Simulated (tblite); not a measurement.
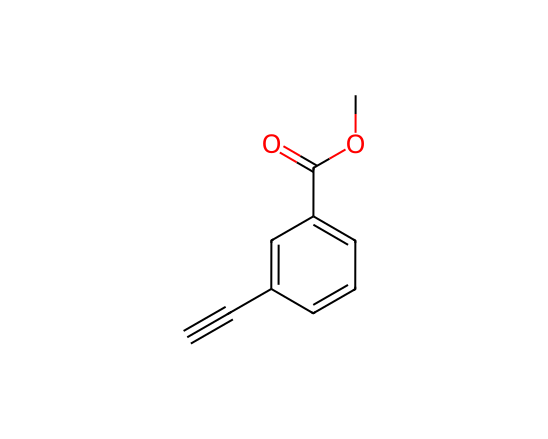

Figure made from data computed with tblite.

2D structure.

### Give its SMILES.

C#Cc1cccc(C(=O)OC)c1

### Give the formula, hydrogens included.

C10H8O2.

### An optimisation with GFN2-xTB gave a structure of which point group?

Cs. Other conformers may differ.

Timing: the GFN2-xTB harmonic vibrations run behind this (20 atoms in its input) took 1 s on 2 threads of AMD EPYC 7B13, with a peak memory of 0.18 GiB. The host was shared with other jobs, which can slow a run.
